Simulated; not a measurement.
# KBr (Fm-3m):S_Br (−1), local modes and isotope shifts

Which modes are local to S_Br in KBr (Fm-3m), and how do they shift with mass?

Calculated with an electronic-structure code; plane-wave PAW DFT, PBE; finite-displacement force constants among the atoms nearest to a defect, the others at rest; PAW set soft_1.

**1. The structure**

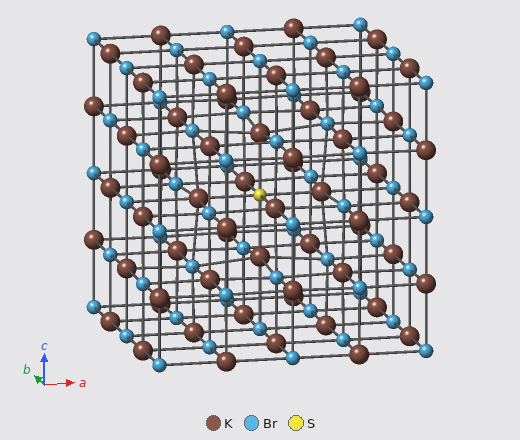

The starting structure, seen slightly off an axis (potassium brown, bromine blue, sulfur yellow). Some periodic images of atoms are drawn too.

The cell holds 64 atoms: 32 K, 31 Br and 1 S. Its edges and angles: a = 13.402 Å, b = 13.402 Å, c = 13.402 Å, α = 90.0°, β = 90.0°, γ = 90.0°. It derives from KBr (space group Fm-3m). Nearest the centre at fractional (0.250, 0.500, 0.500): S31 at 0.00 Å, K27 at 3.09 Å, K25 at 3.09 Å, K12 at 3.09 Å, K28 at 3.09 Å, K57 at 3.09 Å, K19 at 3.09 Å, Br16 at 4.80 Å. The cell carries charge −1.

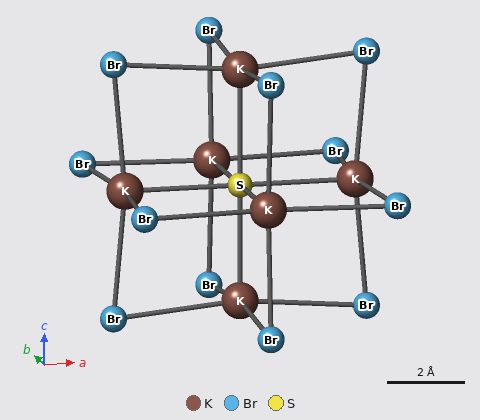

The atoms within 5 Å of the centre.

The cell's shortest repeat is 13.4 Å.

**2. Vibrational modes, charge −1**

Forces under small displacements give the force constants. A mode that lives on the defect needs only the atoms around it, at up to six displacements each.

The 7 atoms nearest to the defect's starting centre are displaced in turn, the others stay at rest.

Input file phon.qm1/input.yaml:

```yaml
crystal:
  lattice:
    - [13.40170262, 0.0, 0.0]
    - [0.0, 13.40170262, 0.0]
    - [0.0, 0.0, 13.40170262]
  atoms:
    - { symbol: K, position: [0.00102022488, 1.440481e-05, -0.00025279215] }
    - { symbol: K, position: [0.00132898295, 0.2512893044, 0.25099053721] }
    - { symbol: K, position: [0.25007046171, 1.23915e-05, 0.2521039529] }
    - { symbol: K, position: [0.25007122021, 0.252365136, -0.00032413369] }
    - { symbol: Br, position: [-0.00088292843, 3.028837e-05, 0.24878704273] }
    - { symbol: Br, position: [-0.00088131879, 0.24907319005, -0.00025793095] }
    - { symbol: Br, position: [0.25009164663, 1.700652e-05, -0.00025232697] }
    - { symbol: Br, position: [0.25007037184, 0.2465543445, 0.24621459621] }
    - { symbol: K, position: [0.00248805617, 3.882283e-05, 0.49973292634] }
    - { symbol: K, position: [0.00132150655, 0.25130367283, 0.74848767359] }
    - { symbol: K, position: [0.25006350505, 3.275427e-05, 0.74736252901] }
    - { symbol: K, position: [0.25009994538, 0.26954199288, 0.49971518794] }
    - { symbol: Br, position: [-0.00087464089, 3.897958e-05, 0.75070291932] }
    - { symbol: Br, position: [-0.00337457274, 0.24657449322, 0.49973262671] }
    - { symbol: Br, position: [0.25010748962, 1.402976e-05, 0.4997289746] }
    - { symbol: Br, position: [0.25007142226, 0.24655339272, 0.75314191413] }
    - { symbol: K, position: [0.00245770901, 0.50004339715, -0.0002154824] }
    - { symbol: K, position: [0.00131700875, 0.74878532173, 0.25106634514] }
    - { symbol: K, position: [0.2500720243, 0.5000214758, 0.26926146503] }
    - { symbol: K, position: [0.25008256326, 0.74763207753, -0.00022463147] }
    - { symbol: Br, position: [-0.00339422152, 0.50003730681, 0.24630445703] }
    - { symbol: Br, position: [-0.00086626037, 0.75098471848, -0.000186974] }
    - { symbol: Br, position: [0.25008242022, 0.50000127004, -0.00029742519] }
    - { symbol: Br, position: [0.25006613468, 0.7534691537, 0.24630077146] }
    - { symbol: K, position: [0.01960005239, 0.50004225909, 0.49976327964] }
    - { symbol: K, position: [0.00132665298, 0.74878216154, 0.74855422224] }
    - { symbol: K, position: [0.2500649091, 0.50001630711, 0.73022488432] }
    - { symbol: K, position: [0.25010547401, 0.73052751882, 0.49978125985] }
    - { symbol: Br, position: [-0.00340175065, 0.50004339865, 0.75324721797] }
    - { symbol: Br, position: [-0.00336390759, 0.7535106201, 0.49981362506] }
    - { symbol: S, position: [0.25012193334, 0.50003710232, 0.49968543206] }
    - { symbol: Br, position: [0.25008708257, 0.7535035596, 0.75324590373] }
    - { symbol: K, position: [0.49913704429, 8.7337e-07, -0.00020972452] }
    - { symbol: K, position: [0.4988070446, 0.25125774902, 0.25100858877] }
    - { symbol: K, position: [0.75005634377, 1.084839e-05, 0.2507464923] }
    - { symbol: K, position: [0.75007138602, 0.2509463413, -0.00024151122] }
    - { symbol: Br, position: [0.501021819, 4.8246e-06, 0.24883285506] }
    - { symbol: Br, position: [0.50102153115, 0.24905802349, -0.00023516721] }
    - { symbol: Br, position: [0.75006343341, 1.219398e-05, -0.00020267815] }
    - { symbol: Br, position: [0.7500620822, 0.24905772571, 0.24880093662] }
    - { symbol: K, position: [0.49773548435, -2.54218e-06, 0.49978181801] }
    - { symbol: K, position: [0.49881349154, 0.25125896981, 0.74851819985] }
    - { symbol: K, position: [0.75006919462, 1.634063e-05, 0.74883819908] }
    - { symbol: K, position: [0.75008449368, 0.25236673304, 0.49975607992] }
    - { symbol: Br, position: [0.50102380351, 9.03885e-06, 0.7507325303] }
    - { symbol: Br, position: [0.50355524702, 0.24656365429, 0.49976120498] }
    - { symbol: Br, position: [0.75009454762, -2.9706e-06, 0.49978567028] }
    - { symbol: Br, position: [0.75006339345, 0.24904785956, 0.75072108167] }
    - { symbol: K, position: [0.49769613868, 0.50001846292, -0.00019167953] }
    - { symbol: K, position: [0.49881860545, 0.74876702826, 0.25107651695] }
    - { symbol: K, position: [0.75006645083, 0.50000451655, 0.25221751245] }
    - { symbol: K, position: [0.75008698944, 0.74907384699, -0.00017419305] }
    - { symbol: Br, position: [0.50353635187, 0.50001281803, 0.24635075568] }
    - { symbol: Br, position: [0.50102451723, 0.75095646751, -0.00016158958] }
    - { symbol: Br, position: [0.75007483865, 0.50001782302, -0.0001778463] }
    - { symbol: Br, position: [0.75006948699, 0.75095889555, 0.2488695449] }
    - { symbol: K, position: [0.48058823055, 0.50001789049, 0.49980473885] }
    - { symbol: K, position: [0.49883916849, 0.74874888819, 0.74858612235] }
    - { symbol: K, position: [0.75005420119, 0.50000602385, 0.74745526899] }
    - { symbol: K, position: [0.75011093783, 0.74762017937, 0.49983798872] }
    - { symbol: Br, position: [0.50352476798, 0.50000410873, 0.75324024256] }
    - { symbol: Br, position: [0.50358583579, 0.75345474153, 0.49983641377] }
    - { symbol: Br, position: [0.75019593164, 0.49999829587, 0.49983546133] }
    - { symbol: Br, position: [0.75007726705, 0.75097403016, 0.75079315509] }
  host:
    repeats: [2, 2, 2]
    atoms:
      - { symbol: K, position: [0.0, 0.0, 0.0] }
      - { symbol: K, position: [0.0, 0.5, 0.5] }
      # ... 6 more atoms of the perfect host
total_charge: -1
basis:
  ecutwfc: 420
  xc_grid: 2
hamiltonian:
  xc: pbe
  pseudopotentials: { kind: paw, paw: { folder: soft_1 } }
kpoints:
  mp_grid: { grid: [1, 1, 1] }
scf:
  occupations: { method: fermi_dirac, width: 0.01 }
  max_iter: 60
output: {}
checkpoint:
  read: "../qm1.relax_smeared.run"
  write: "../phon.qm1.run"
  compress: false
  write_wavefunctions: false
  write_every: 100000
phonons:
  supercell: [1, 1, 1]
  displaced_sites: [11, 18, 24, 26, 27, 30, 56]
```

Command:

```sh
dft run input.yaml --threads 4 --pin off --max-ram 7536MiB --backend cpu --events-out ev --progress --plain --runs-dir out
```

Numbers of over 12 decimals in the logs are rounded to 6 here.

Output:

```text
[... repeated set-up lines and file paths are left out, and long positions are rounded to six places ...]
Engine: dft, aarch64-unknown-linux-gnu
Pseudopotentials: kind: paw
Pseudopotential: K, paw, valence charge 9, recommended cutoff 420 eV (normal), soft_1/K.paw
Pseudopotential: Br, paw, valence charge 7, recommended cutoff 420 eV (normal), soft_1/Br.paw
Pseudopotential: S, paw, valence charge 6, recommended cutoff 420 eV (normal), soft_1/S.paw
Functional definition: PBE
  parameter kappa = 0.804
  parameter beta = 0.066725
  exchange = pbe_x(kappa = kappa, mu = beta*pi^2/3)
  correlation = pbe_c(beta = beta)
Crystal: 64 atoms, lattice volume = 2407.021 Å³
Basis set: ecut = 420 eV, 47089 PW (Γ), exchange–correlation on 180×180×180 points (8 copies of the dense FFT grid, shifted against one another)
Bands: 320, of which v1, the nominal top of the filled ones, is band 256 counted from 1 (255 counted from 0)
Symmetry: 1 space group operations
k-points: 1
Non-local potential: K, projectors of the file, l = 0: 3, l = 1: 2, l = 2: 2
Non-local potential: Br, projectors of the file, l = 0: 2, l = 1: 2, l = 2: 2
Non-local potential: S, projectors of the file, l = 0: 2, l = 1: 2, l = 2: 1
PAW form: soft (Blöchl's): semilocal exchange-correlation on the pseudo side does not see the compensation charge
PAW one-centre angular grid: K, 110 points (default); XC on 64 Gauss nodes
PAW one-centre angular grid: Br, 110 points (default); XC on 64 Gauss nodes
PAW one-centre angular grid: S, 110 points (default); XC on 64 Gauss nodes
Initial density: read from a saved state, or passed on in memory by an earlier SCF of this step, an earlier step, the calling program or the single point that the run made first
Initial wavefunctions: those read from a saved state, or passed on in memory by an earlier step or the calling program
Functional: x = pbe(κ = 0.804, μ = 0.219515), c = pbe(β = 0.066725)
iter 1 solved again at ethr=3.45e-12 eV; its pass at ethr=3.10e-3 eV (dr2=1.77e-8 eV) is discarded
SCF iter   1: F=—  HF=-136497.901484 eV  |F-HF|=—  |Δ(HF+E_count)|=         —  Δρ=9.58e-7  dr2=1.76e-8  ethr=3.45e-12  ⟨swp⟩=2.0  Hψ=889  notcnv=0
preconditioner: auto → Resta (q_TF=auto, 2.108 Å⁻¹)  ε∞=2.4  [insulator: Δε(μ)=2.092 eV  Ē_g=13.618 eV  σ=0.010 eV  W_gap=1.00  n_scr=388 (ndim 8)  ℏωp=16.0 eV  f_vac=0.076  D(μ)=0.00/eV (n_scr^D=0)  ε∞_Penn≈2.4]
SCF iter   2: F=—  HF=-136497.901484 eV  |F-HF|=—  |Δ(HF+E_count)|=   2.56e-8  Δρ=4.86e-7  dr2=3.07e-9  ethr=3.44e-12  ⟨swp⟩=2.0  Hψ=416  notcnv=0
SCF iter   3: F=—  HF=-136497.901484 eV  |F-HF|=—  |Δ(HF+E_count)|=   1.23e-8  Δρ=1.00e-7  dr2=1.61e-10  ethr=1.00e-12  ⟨swp⟩=2.0  Hψ=544  notcnv=0
SCF iter   4: F=-136497.901484 eV  HF=-136497.901484 eV  |F-HF|=5.82e-11  |Δ(HF+E_count)|=  6.40e-10  Δρ=2.05e-8  dr2=1.61e-11  ethr=1.00e-12  ⟨swp⟩=4.0  Hψ=1047  notcnv=0
SCF 1 converged in 4 iterations: F = -136497.901484 eV  dr2 = 1.61e-11
[...]
eigensolver tolerance schedule calibrated: the retry pair's looser diagonalisation under-reported the residual by θ = 0.77 (0.12/decade); [...]
[...]
SCF 2 converged in 7 iterations: F = -136497.901486 eV  dr2 = 2.10e-12
[...]
SCF 3 converged in 10 iterations: F = -136497.901471 eV  dr2 = 4.88e-12
[...]
eigensolver tolerance schedule calibrated: the retry pair's looser diagonalisation under-reported the residual by θ = 0.86 (0.13/decade); [...]
[...]
SCF 4 converged in 7 iterations: F = -136497.901480 eV  dr2 = 5.75e-12
[...]
SCF 5 converged in 10 iterations: F = -136497.901480 eV  dr2 = 1.88e-12
[...]
eigensolver tolerance schedule calibrated: the retry pair's looser diagonalisation under-reported the residual by θ = 0.86 (0.13/decade); [...]
[...]
eigensolver tolerance schedule calibrated: the retry pair's looser diagonalisation under-reported the residual by θ = 0.86 (0.13/decade); [...]
[...]
eigensolver tolerance schedule calibrated: the retry pair's looser diagonalisation under-reported the residual by θ = 0.78 (0.12/decade); [...]
[...]
SCF 39 converged in 10 iterations: F = -136497.901485 eV  dr2 = 1.75e-12
[...]
eigensolver tolerance schedule calibrated: the retry pair's looser diagonalisation under-reported the residual by θ = 0.86 (0.13/decade); [...]
[...]
SCF 40 converged in 7 iterations: F = -136497.901480 eV  dr2 = 5.68e-12
[...]
SCF 41 converged in 10 iterations: F = -136497.901480 eV  dr2 = 1.50e-12
[...]
eigensolver tolerance schedule calibrated: the retry pair's looser diagonalisation under-reported the residual by θ = 0.86 (0.13/decade); [...]
[...]
SCF 42 converged in 7 iterations: F = -136497.901479 eV  dr2 = 5.81e-12
[...]
SCF 43 converged in 10 iterations: F = -136497.901481 eV  dr2 = 4.92e-12
SCF converged after 4 iterations
Free energy (F): -136497.901484 eV
Harris-Foulkes:  -136497.901484 eV  (|F-HF|=5.82e-11)
Internal energy: -136497.901484 eV  (E = F + TS)
E sigma→0 (E₀):  -136497.901484 eV
Fermi energy:    4.008453 eV
--- Per-component energies (eV) ---
  E_band       = -4429.873152
  E_kinetic    = 12366.939520
  E_local      = -26813.407328  (includes V_loc(G=0)·N_el)
  E_nonlocal   = 2029.969873
  E_hartree    = 8940.470448
  E_xc         = -10558.685355
  E_vxc        = -8789.607928  (∫ρ·V_xc dr)
  E_paw        = -97355.093655  (= ΣΔE_a)
  E_vpaw       = -1104.708024  (= ΣTr[D̂ρ^β])
  E_aug_tail   = -0.000188  (compensation charges beyond the density's cutoff)
  E_ewald      = -25108.094797
  E_smearing   = -0.000000  (= −TS)
  E_closure    = -0.000000  (closes the sum)
  E_deformation_potential = -8.951036  (in the stress; not in F)
  Σ components = -136497.901484   (vs F -136497.901484, Δ=0.00e0)
--- Forces (eV/Å), atoms counted from 1 ---
  atom   1  K     -0.00100169     0.00026481     0.00014143
  atom   2  K      0.00084395     0.00084063     0.00081273
  [... 9 atoms left out ...]
  atom  12  K     -0.00009137     0.00269261    -0.00033937
  [... 3 atoms left out ...]
  atom  16  Br    -0.00009009     0.00263308    -0.00207535
  [... 2 atoms left out ...]
  atom  19  K      0.00014135    -0.00005129     0.00184351
  [... 5 atoms left out ...]
  atom  25  K      0.00303663    -0.00008584    -0.00000215
  [... 1 atom left out ...]
  atom  27  K      0.00010328     0.00023994    -0.00314190
  atom  28  K      0.00001770    -0.00281304    -0.00021889
  atom  29  Br     0.00280504    -0.00010956    -0.00266613
  [... 1 atom left out ...]
  atom  31  S     -0.00120492    -0.00022661     0.00257566
  atom  32  Br    -0.00012571    -0.00286888    -0.00266740
  [... 24 atoms left out ...]
  atom  57  K     -0.00249653    -0.00004986    -0.00042541
  [... 7 atoms left out ...]
  max |Σ_I F_I| component: 1.13e-5 eV/Å
--- Band table (eV) ---
  k-point 0: bands = ["-27.2534", "-27.2520", "-27.2520", "-27.2519", [... 312 left out ...] "8.3662", "8.3663", "8.7731", "8.7767"]
--- Phonons: 42 displaced members + reference (amplitude 0.0025 Å, Σ member SCF iterations 360) ---
  symmetry images taken by strict's conditions (phonons.symmetry_images: auto; settled by no image being taken that strict refuses)
  force constants formed among 7 of 64 sites (K 11, K 18, K 24, K 26, K 27, S 30, K 56); the other 57 at rest. The modes move the named sites alone.
  the frequencies, the zero-point energy and the sums are of the block with the acoustic sum rule laid on its rows. Row sums over every site: 3.4e-4 eV/Å² at the most
  transpose residual: 4.7e-5 eV/Å²
  largest component of a force at the reference: 3.1e-3 eV/Å on a named site, 3.1e-3 eV/Å on a site at rest
  frequencies among the named sites at Γ of the cell (cm⁻¹): 63.75 63.76 63.76 81.11 81.12 81.12 90.84 90.85 90.85 104.02 104.02 104.03 105.80 105.82 106.43 106.43 106.44 135.31 180.45 180.46 180.52
  unstable modes among the named sites: 0
  frequencies as built, with no sum rule (cm⁻¹): 63.75 63.76 63.76 81.11 81.12 81.13 90.85 90.85 90.86 104.02 104.03 104.03 105.80 105.82 106.43 106.44 106.45 135.30 180.45 180.46 180.51
  zero-point energy: 0.138048 eV/cell   skipped modes (ω ≤ 0): 0
  not written: the harmonic force-constant file, the file of eigenvectors (these modes' are written with the force constants), the density of states and the dispersion, which are of every site
```

Run time: 12 min. Hardware: 4 threads of Arm Neoverse V2, shared host; peak memory 2.5 GiB.

The column dr2 measures how far the density is from self-consistency, as an energy; F and HF (Harris–Foulkes) agree once it is small.

Frequencies (cm⁻¹): 64, 64, 64, 81, 81, 81, 91, 91, 91, 104, 104, 104, 106, 106, 106, 106, 106, 135, 180, 180, 181.

The highest modes, neighbours within 0.3 cm⁻¹ together, with the atoms that hold the largest share of the mass-weighted motion:

```csv
mode (cm⁻¹),modes,mostly on,share
180,3,S31,0.79
135,1,6 K atoms,1.00
106,3,6 K atoms,1.00
106,2,6 K atoms,1.00
104,3,6 K atoms,0.98
```

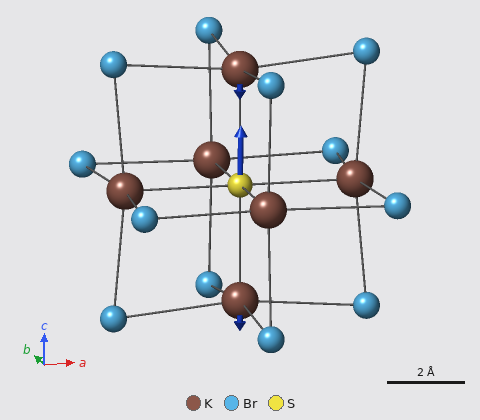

Displacements in the mode at 180 cm⁻¹; arrows are exaggerated.

The same force constants with one atom's mass changed (harmonic; one of equivalent atoms and modes; a selection: the three modes with most weight on each atom were tried, and rows pass where the shift fits the atom's share).

```csv
atom,mass (u),new mass (u),mode (cm⁻¹),with the new mass (cm⁻¹),old over new
S31,32.060,33.968,180,176,1.023
```

**3. What came out**

```json
{"atoms displaced": "7", "highest modes": "180 (3 modes), 135, 106 (3 modes), 106 (2 modes) cm⁻¹", "highest mode lies on": "S31, share 0.79"}
```

**Reading.** The highest mode among the displaced atoms lies at 180 cm⁻¹, with a share of 0.79 on S31. More than 3 % above the host's highest zone-centre mode (152 cm⁻¹, from a linear-response run of the host's unit cell, which may be at another functional or a lower cutoff, so it is good to some per cent) lie 180 cm⁻¹ (3 modes, S31). A mode above the host's spectrum can't spread into the crystal, and holding atoms can only lower the highest mode, so that one is local unless the host has higher modes off the zone centre. In the relaxed cell the nearest neighbours of S31 are K19 at 3.09 Å, K57 at 3.09 Å and K28 at 3.09 Å. Limits: harmonic modes at zero temperature, the far atoms held, one cell of 64 atoms sampled at the zone centre, and PBE's own bond lengths, which move frequencies by a few per cent.

[Logs are printed without paths, hosts, clocks, repeated set-up lines and the standing remarks that a program may print on its own settings, such as how far it seeks lower states.]

[Hosts, paths, dates, database ids (printed as entryN), source tags and the programs' standing remarks are cut or masked in the printed files.]

[For some hosts the program warned that the k-mesh of the response run may be too coarse for force constants and the static dielectric constant; such warnings are not shown here.]
